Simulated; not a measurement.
Geometry relaxation of ZrS2 (part 1 of 2)

- system: ZrS2 (slab, 6 atoms in the cell)
- method: DFT PBE+D3(BJ), scalar-relativistic, plane waves, PAW, no spin polarisation

The input holds or restrains some coordinates. Forces given for the steps count only the free coordinates.

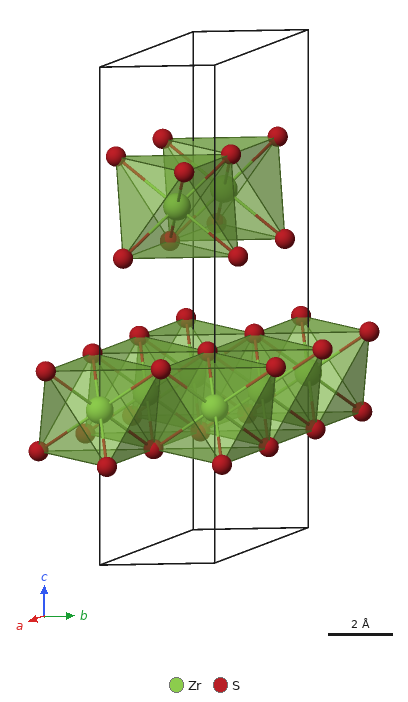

**Figure 1.** The starting structure (polyhedral view of the 2 × 1 repeat of the cell, with the vacuum cut short, seen slightly off an axis; polyhedra are completed across the faces of the cell). An atom can appear more than once, as a periodic image.

### Summary

- outcome: converged under the restraints of the input
- electrons treated: 48
- free energy: −11986.9709 eV
- work function, top face: 5.89 eV
- work function, bottom face: 5.91 eV
- Fermi energy: 0.870 eV
- gap on the k-point mesh: 1.03 eV
- final volume: 269.07 Å³
- work function (upper face): 5.89 eV
- largest force (length of the vector) at the end, held atoms and coordinates included: 0.044 eV/Å
- hardware: 1 thread of Intel Xeon @ 2.50GHz (Skylake/Cascade Lake), 32 GiB of memory available, shared host
- wall time: 74 s
- peak memory: 0.59 GiB

### Input
```yaml
crystal:
  lattice:
    - [3.6489748174, 0.0, 0.0]
    - [-1.8244874087, 3.1601048897, 0.0]
    - [0.0, 0.0, 23.3344275201]
  atoms:
    - { symbol: Zr, position: [0.0, 0.0, 0.255346411] }
    - { symbol: S, position: [0.3333333333, 0.6666666667, 0.3176326002] }
    - { symbol: S, position: [0.6666666667, 0.3333333333, 0.1928480995] }
    - { symbol: Zr, position: [1.1666666667, 1.3333333333, 0.513196692] }
    - { symbol: S, position: [0.8333333333, 0.6666666667, 0.5756920176] }
    - { symbol: S, position: [0.5, 1.0, 0.4509035823] }
basis:
  ecutwfc: 420
kpoints:
  mp_grid: { grid: [9, 9, 1] }
hamiltonian:
  xc: pbe
  dispersion: d3bj
scf:
  occupations: { method: gaussian, width: 0.05 }
output:
  forces: true
  eigenvalues: true
  write_density: true
  write_potential: true
  elf: true
  volumetric_format: npy
relax:
  adjacent_minimum: "off"
  f_tol: 0.003
  max_steps: 20
  constraints: [{ site: 2 }, { sites: [0, 1, 3, 4, 5], fix: xy }]
efield:
  axis: 3
  dipole_correction: true
  ramp_width: 0.04
```

Run as:
```bash
dft run input.yaml --threads 1 --pin off --max-ram 3072MiB --backend cpu --events-out ev --progress --plain --runs-dir out
```

### What the program printed
```
Engine: dft, x86_64-unknown-linux-gnu
Pseudopotentials: kind: paw
Pseudopotential: Zr, paw, valence charge 12, recommended cutoff 420 eV (normal), Zr.paw
Pseudopotential: S, paw, valence charge 6, recommended cutoff 420 eV (normal), S.paw
Functional definition: PBE
  parameter kappa = 0.804
  parameter beta = 0.06672455060314922
  exchange = pbe_x(kappa = kappa, mu = beta*pi^2/3)
  correlation = pbe_c(beta = beta)
Crystal: 6 atoms, lattice volume = 269.073 Å³
Basis set: ecut = 420 eV, 5189 PW (Γ), exchange–correlation on 50×50×320 points (8 copies of the dense FFT grid, shifted against one another)
Bands: 30, of which v1, the nominal top of the filled ones, is band 24 counted from 1 (23 counted from 0)
Symmetry: 2 space group operations
Space group: Cm (ITA 8), of the structure as read, at distance tolerance 6.5e-5 Å
k-points: 25 of 81 (time reversal used)
Non-local potential: Zr, projectors of the file, l = 0: 3, l = 1: 2, l = 2: 2, l = 3: 2
Non-local potential: S, projectors of the file, l = 0: 2, l = 1: 2, l = 2: 2
PAW form: soft (Blöchl's): semilocal exchange-correlation on the pseudo side does not see the compensation charge
PAW one-centre angular grid: Zr, 590 points (default); XC on 64 Gauss nodes
PAW one-centre angular grid: S, 110 points (default); XC on 64 Gauss nodes
Initial density: superposition of atomic densities (neutral atoms: chi_scale 0, normalization atom), corrected by the library's trained network
Initial wavefunctions: pseudopotential atomic-orbital guess
Functional: x = pbe(κ = 0.804, μ = 0.2195149727645171), c = pbe(β = 0.06672455060314922)
SCF iter   1: F=—  HF=-11986.968026 eV  |F-HF|=—  |Δ(HF+E_count)|=         —  Δρ=1.03e-3  dr2=9.37e-3  ethr=1.77e-3  p=0.001 e·Å  D=3.67e-4 V/Å  ΔV_dip=-0.01 eV  dr2_dipole=3.88e-9  V_vac-E_F(+/−)=5.77/5.78 eV  ⟨swp⟩=6.6  Hψ=3581  notcnv=0
efield: sawtooth ramp at fractional position 0.8643 (placed from the atoms, in the widest stretch of the axis that holds none; the zero of the levels goes with the place), width 0.0400; the density the first Hamiltonian is built on has a dipole p = 0.001 e·Å; the dipole correction subtracts the counter field D = 3.67e-4 V/Å, which shifts the + side's vacuum level by -0.01 eV against the − side's; the planar-averaged density in the ramp window peaks in size at 5.3e-5 e/Å³
preconditioner: auto → Resta (q_TF=auto, 2.047 Å⁻¹)  ε∞=4.1  [insulator: Δε(μ)=1.010 eV  Ē_g=7.230 eV  σ=0.050 eV  W_gap=1.00  n_scr=32 (ndim 8)  ℏωp=12.8 eV  f_vac=0.479  D(μ)=0.00/eV (n_scr^D=0)  ε∞_Penn≈4.1  vacuum switching on, ρ_ref=3.8e-3 e/Å³]
SCF iter   2: F=—  HF=-11986.969489 eV  |F-HF|=—  |Δ(HF+E_count)|=   1.46e-3  Δρ=6.02e-4  dr2=1.60e-3  ethr=1.95e-5  p=0.001 e·Å  D=3.87e-4 V/Å  ΔV_dip=-0.01 eV  dr2_dipole=6.85e-7  V_vac-E_F(+/−)=5.84/5.85 eV  ⟨swp⟩=2.2  Hψ=1512  notcnv=0  defer=3
SCF iter   3: F=—  HF=-11986.969706 eV  |F-HF|=—  |Δ(HF+E_count)|=   2.17e-4  Δρ=2.96e-4  dr2=4.52e-4  ethr=3.33e-6  p=0.001 e·Å  D=5.11e-4 V/Å  ΔV_dip=-0.01 eV  dr2_dipole=6.54e-9  V_vac-E_F(+/−)=5.84/5.86 eV  ⟨swp⟩=2.0  Hψ=963  notcnv=0  defer=3
SCF iter   4: F=—  HF=-11986.970024 eV  |F-HF|=—  |Δ(HF+E_count)|=   3.18e-4  Δρ=1.22e-4  dr2=8.01e-5  ethr=9.43e-7  p=0.001 e·Å  D=5.56e-4 V/Å  ΔV_dip=-0.01 eV  dr2_dipole=3.54e-8  V_vac-E_F(+/−)=5.87/5.88 eV  ⟨swp⟩=2.1  Hψ=968  notcnv=0  defer=3
SCF iter   5: F=—  HF=-11986.970285 eV  |F-HF|=—  |Δ(HF+E_count)|=   2.61e-4  Δρ=3.30e-5  dr2=1.37e-5  ethr=1.67e-7  p=0.001 e·Å  D=6.14e-4 V/Å  ΔV_dip=-0.01 eV  dr2_dipole=1.10e-8  V_vac-E_F(+/−)=5.88/5.90 eV  ⟨swp⟩=2.1  Hψ=1021  notcnv=0  defer=3
SCF iter   6: F=—  HF=-11986.970284 eV  |F-HF|=—  |Δ(HF+E_count)|=   1.42e-6  Δρ=2.55e-5  dr2=5.68e-6  ethr=2.85e-8  p=0.001 e·Å  D=5.75e-4 V/Å  ΔV_dip=-0.01 eV  dr2_dipole=1.86e-7  V_vac-E_F(+/−)=5.89/5.91 eV  ⟨swp⟩=2.0  Hψ=1047  notcnv=0  defer=3
SCF iter   7: F=—  HF=-11986.970283 eV  |F-HF|=—  |Δ(HF+E_count)|=   1.18e-6  Δρ=7.83e-6  dr2=2.41e-7  ethr=1.18e-8  p=0.001 e·Å  D=6.26e-4 V/Å  ΔV_dip=-0.01 eV  dr2_dipole=1.22e-8  V_vac-E_F(+/−)=5.90/5.91 eV  ⟨swp⟩=2.0  Hψ=995  notcnv=0  defer=3
SCF iter   8: F=-11986.970282 eV  HF=-11986.970283 eV  |F-HF|=3.08e-7  |Δ(HF+E_count)|=   9.97e-8  Δρ=4.01e-6  dr2=2.24e-7  ethr=4.69e-10  p=0.001 e·Å  D=5.85e-4 V/Å  ΔV_dip=-0.01 eV  dr2_dipole=1.05e-7  V_vac-E_F(+/−)=5.90/5.91 eV  ⟨swp⟩=16.6  Hψ=6440  notcnv=0
SCF 1 converged in 8 iterations: F = -11986.970282 eV  dr2 = 2.24e-7
  greatest PAW one-centre occupation: 0.995 electrons in one spin orbital (limit 2), on the Zr atom at site 0 (counted from 0), in its partial waves of l = 0
relax step   1: F+E_penalty+E_count = -11986.97028235 eV  Δ(F+E_penalty+E_count) = +0.000e0 eV  max|allowed force component| = 2.422e-2 eV/Å  Δτ_max = 0.0000 Å  (8 SCF iters, dr2 threshold 2.25e-7 eV, accepted)
Initial density: handed on by an earlier stage of this run
Initial wavefunctions: those handed on with the density
iter 1 solved again at ethr=5.92e-5 eV; its pass at ethr=3.10e-3 eV (dr2=2.84e-2 eV) is discarded
SCF iter   1: F=—  HF=-11986.973801 eV  |F-HF|=—  |Δ(HF+E_count)|=         —  Δρ=3.06e-3  dr2=2.86e-2  ethr=5.92e-5  p=0.001 e·Å  D=5.85e-4 V/Å  ΔV_dip=-0.01 eV  dr2_dipole=1.91e-3  V_vac-E_F(+/−)=5.89/5.91 eV  ⟨swp⟩=2.0  Hψ=2805  notcnv=0  defer=49
efield: sawtooth ramp at fractional position 0.8643 (handed on by an earlier solve), width 0.0400; the density the first Hamiltonian is built on has a dipole p = 0.001 e·Å; the dipole correction subtracts the counter field D = 5.85e-4 V/Å, which shifts the + side's vacuum level by -0.01 eV against the − side's; the planar-averaged density in the ramp window peaks in size at 4.7e-7 e/Å³
preconditioner: auto → Resta (q_TF=auto, 2.047 Å⁻¹)  ε∞=4.1  [insulator: Δε(μ)=1.039 eV  Ē_g=7.238 eV  σ=0.050 eV  W_gap=1.00  n_scr=32 (ndim 8)  ℏωp=12.8 eV  f_vac=0.477  D(μ)=0.00/eV (n_scr^D=0)  ε∞_Penn≈4.1  vacuum switching on, ρ_ref=3.8e-3 e/Å³]
SCF iter   2: F=—  HF=-11986.971002 eV  |F-HF|=—  |Δ(HF+E_count)|=   2.80e-3  Δρ=1.46e-3  dr2=7.21e-3  ethr=5.92e-5  p=-0.008 e·Å  D=-5.48e-3 V/Å  ΔV_dip=0.13 eV  dr2_dipole=1.11e-3  V_vac-E_F(+/−)=5.99/5.87 eV  ⟨swp⟩=2.0  Hψ=940  notcnv=0  defer=49
SCF iter   3: F=—  HF=-11986.970521 eV  |F-HF|=—  |Δ(HF+E_count)|=   4.81e-4  Δρ=9.15e-4  dr2=2.38e-3  ethr=1.50e-5  p=-0.000 e·Å  D=-1.29e-4 V/Å  ΔV_dip=0.00 eV  dr2_dipole=1.62e-4  V_vac-E_F(+/−)=5.90/5.90 eV  ⟨swp⟩=2.1  Hψ=1019  notcnv=0  defer=49
SCF iter   4: F=—  HF=-11986.970452 eV  |F-HF|=—  |Δ(HF+E_count)|=   6.87e-5  Δρ=1.22e-4  dr2=3.25e-5  ethr=4.95e-6  p=-0.001 e·Å  D=-4.03e-4 V/Å  ΔV_dip=0.01 eV  dr2_dipole=1.06e-5  V_vac-E_F(+/−)=5.90/5.89 eV  ⟨swp⟩=2.3  Hψ=1154  notcnv=0  defer=49
SCF iter   5: F=—  HF=-11986.970495 eV  |F-HF|=—  |Δ(HF+E_count)|=   4.25e-5  Δρ=5.43e-5  dr2=3.37e-5  ethr=6.76e-8  p=0.000 e·Å  D=3.36e-4 V/Å  ΔV_dip=-0.01 eV  dr2_dipole=4.93e-6  V_vac-E_F(+/−)=5.89/5.90 eV  ⟨swp⟩=2.5  Hψ=1315  notcnv=0  defer=49
SCF iter   6: F=—  HF=-11986.970492 eV  |F-HF|=—  |Δ(HF+E_count)|=   3.07e-6  Δρ=1.65e-5  dr2=1.36e-6  ethr=6.76e-8  p=0.000 e·Å  D=2.03e-4 V/Å  ΔV_dip=-0.00 eV  dr2_dipole=3.62e-8  V_vac-E_F(+/−)=5.89/5.90 eV  ⟨swp⟩=2.0  Hψ=953  notcnv=0  defer=49
SCF iter   7: F=—  HF=-11986.970492 eV  |F-HF|=—  |Δ(HF+E_count)|=   1.22e-7  Δρ=8.37e-6  dr2=6.19e-7  ethr=2.84e-9  p=0.000 e·Å  D=2.97e-4 V/Å  ΔV_dip=-0.01 eV  dr2_dipole=4.50e-10  V_vac-E_F(+/−)=5.89/5.90 eV  ⟨swp⟩=2.2  Hψ=1126  notcnv=0  defer=49
SCF iter   8: F=—  HF=-11986.970492 eV  |F-HF|=—  |Δ(HF+E_count)|=   7.27e-8  Δρ=2.94e-6  dr2=5.06e-8  ethr=1.29e-9  p=0.000 e·Å  D=3.12e-4 V/Å  ΔV_dip=-0.01 eV  dr2_dipole=1.10e-8  V_vac-E_F(+/−)=5.89/5.90 eV  ⟨swp⟩=2.0  Hψ=994  notcnv=0  defer=49
SCF iter   9: F=-11986.970492 eV  HF=-11986.970492 eV  |F-HF|=4.99e-9  |Δ(HF+E_count)|=  5.93e-10  Δρ=1.06e-6  dr2=5.77e-9  ethr=7.64e-11  p=0.001 e·Å  D=3.45e-4 V/Å  ΔV_dip=-0.01 eV  dr2_dipole=9.39e-10  V_vac-E_F(+/−)=5.89/5.90 eV  ⟨swp⟩=16.4  Hψ=6059  notcnv=0
SCF 2 converged in 9 iterations: F = -11986.970492 eV  dr2 = 5.77e-9
relax step   2: F+E_penalty+E_count = -11986.97049183 eV  Δ(F+E_penalty+E_count) = -2.095e-4 eV  max|allowed force component| = 5.457e-2 eV/Å  Δτ_max = 0.0755 Å  (9 SCF iters, accepted)
SCF iter   1: F=—  HF=-11986.971303 eV  |F-HF|=—  |Δ(HF+E_count)|=         —  Δρ=1.01e-3  dr2=3.21e-3  ethr=6.55e-5  p=0.001 e·Å  D=3.45e-4 V/Å  ΔV_dip=-0.01 eV  dr2_dipole=1.80e-4  V_vac-E_F(+/−)=5.89/5.90 eV  ⟨swp⟩=2.8  Hψ=1689  notcnv=0  defer=49
efield: sawtooth ramp at fractional position 0.8643 (handed on by an earlier solve), width 0.0400; the density the first Hamiltonian is built on has a dipole p = 0.001 e·Å; the dipole correction subtracts the counter field D = 3.45e-4 V/Å, which shifts the + side's vacuum level by -0.01 eV against the − side's; the planar-averaged density in the ramp window peaks in size at 5.6e-7 e/Å³
preconditioner: auto → Resta (q_TF=auto, 2.047 Å⁻¹)  ε∞=4.1  [insulator: Δε(μ)=1.028 eV  Ē_g=7.234 eV  σ=0.050 eV  W_gap=1.00  n_scr=32 (ndim 8)  ℏωp=12.8 eV  f_vac=0.478  D(μ)=0.00/eV (n_scr^D=0)  ε∞_Penn≈4.1  vacuum switching on, ρ_ref=3.8e-3 e/Å³]
SCF iter   2: F=—  HF=-11986.970954 eV  |F-HF|=—  |Δ(HF+E_count)|=   3.50e-4  Δρ=4.83e-4  dr2=7.80e-4  ethr=6.69e-6  p=0.003 e·Å  D=2.22e-3 V/Å  ΔV_dip=-0.05 eV  dr2_dipole=9.51e-5  V_vac-E_F(+/−)=5.86/5.91 eV  ⟨swp⟩=2.2  Hψ=1245  notcnv=0  defer=48
SCF iter   3: F=—  HF=-11986.970896 eV  |F-HF|=—  |Δ(HF+E_count)|=   5.77e-5  Δρ=2.98e-4  dr2=2.48e-4  ethr=1.62e-6  p=0.001 e·Å  D=6.28e-4 V/Å  ΔV_dip=-0.01 eV  dr2_dipole=1.42e-5  V_vac-E_F(+/−)=5.89/5.90 eV  ⟨swp⟩=2.0  Hψ=966  notcnv=0  defer=48
SCF iter   4: F=—  HF=-11986.970892 eV  |F-HF|=—  |Δ(HF+E_count)|=   4.02e-6  Δρ=4.60e-5  dr2=5.31e-6  ethr=5.16e-7  p=0.001 e·Å  D=7.31e-4 V/Å  ΔV_dip=-0.02 eV  dr2_dipole=8.71e-7  V_vac-E_F(+/−)=5.89/5.91 eV  ⟨swp⟩=2.2  Hψ=1199  notcnv=0  defer=48
SCF iter   5: F=—  HF=-11986.970912 eV  |F-HF|=—  |Δ(HF+E_count)|=   1.99e-5  Δρ=2.03e-5  dr2=2.22e-6  ethr=1.11e-8  p=0.001 e·Å  D=5.50e-4 V/Å  ΔV_dip=-0.01 eV  dr2_dipole=2.32e-7  V_vac-E_F(+/−)=5.89/5.90 eV  ⟨swp⟩=2.2  Hψ=1193  notcnv=0  defer=48
SCF iter   6: F=—  HF=-11986.970912 eV  |F-HF|=—  |Δ(HF+E_count)|=   2.11e-8  Δρ=6.18e-6  dr2=2.70e-7  ethr=4.63e-9  p=0.001 e·Å  D=5.78e-4 V/Å  ΔV_dip=-0.01 eV  dr2_dipole=6.82e-8  V_vac-E_F(+/−)=5.89/5.91 eV  ⟨swp⟩=2.0  Hψ=982  notcnv=0  defer=48
SCF iter   7: F=-11986.970912 eV  HF=-11986.970912 eV  |F-HF|=2.68e-8  |Δ(HF+E_count)|=   2.51e-8  Δρ=2.60e-6  dr2=4.88e-8  ethr=3.88e-10  p=0.001 e·Å  D=5.40e-4 V/Å  ΔV_dip=-0.01 eV  dr2_dipole=2.77e-10  V_vac-E_F(+/−)=5.89/5.90 eV  ⟨swp⟩=15.9  Hψ=6207  notcnv=0
SCF 3 converged in 7 iterations: F = -11986.970912 eV  dr2 = 4.88e-8
relax step   3: F+E_penalty+E_count = -11986.97091182 eV  Δ(F+E_penalty+E_count) = -4.200e-4 eV  max|allowed force component| = 5.182e-3 eV/Å  Δτ_max = 0.0258 Å  (7 SCF iters, dr2 threshold 1.86e-7 eV, accepted)
```
